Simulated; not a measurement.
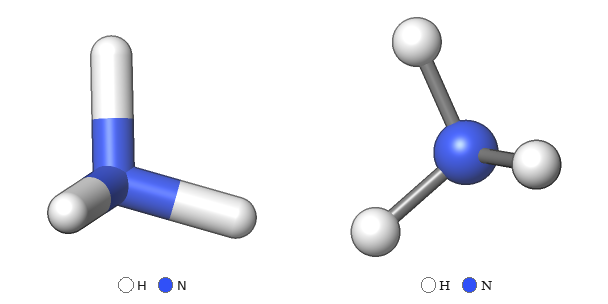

The same structure drawn twice, from different directions.

> What is the molecular formula?

NH3, 4 atoms: 1 nitrogen and 3 hydrogen.

> How many sets of symmetry-equivalent atoms are there?

2: 3 H, 1 N.

> How many bonds of each kind are drawn?

3 N–H. Sticks follow a distance rule.

More results for the same structure follow; atom numbers are the same in all pictures, views and colours differ. Computed geometry: PBE0-D4/def2-TZVP optimisation.

## Geometry

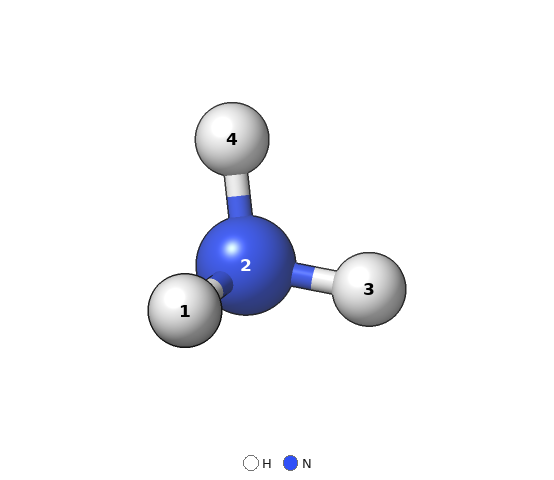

Which atoms are bonded, and how long are the bonds?

```json
{"bond": "H1–N2", "length (Å)": "1.013"}
{"bond": "N2–H3", "length (Å)": "1.013"}
{"bond": "N2–H4", "length (Å)": "1.013"}
```

## Electronic properties

Properties computed with RKS PBE0-D4/def2-TZVPP.

What does the calculation give?

- HOMO energy (Kohn–Sham orbital): −7.58 eV
- LUMO energy (Kohn–Sham orbital): 1.03 eV
- HOMO–LUMO gap: 8.62 eV

## Vibrations

Harmonic vibrations computed with RKS PBE0-D4/def2-TZVP at a stationary point of the same level.

> List the wavenumbers.

6 modes: 1031, 1669, 1670, 3503, 3631, 3632 cm⁻¹.

## Charges

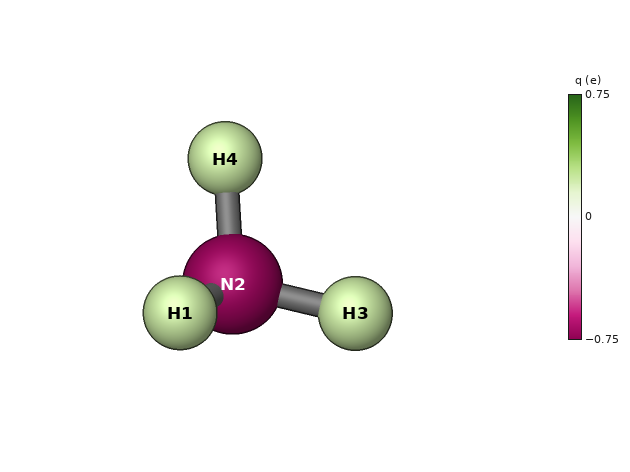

Atoms are coloured by their Mulliken charges. Level of theory: RKS PBE0-D4/def2-TZVP.

Give the Mulliken charges atom by atom.

```
atom  value (e)
  H1       0.23
  N2      −0.70
  H3       0.23
  H4       0.23
```

Mulliken values depend strongly on the basis set and can even reverse the polarity of a bond.

Wall-clock times with 4 atoms in the input: PBE0-D4/def2-TZVPP, 0.2 s; PBE0-D4/def2-TZVP relaxation, 0.8 s; PBE0-D4/def2-TZVP vibrational analysis, 2.5 s. They ran on 4 threads (processor not recorded). This isn't a like-for-like benchmark. The program was a development build.
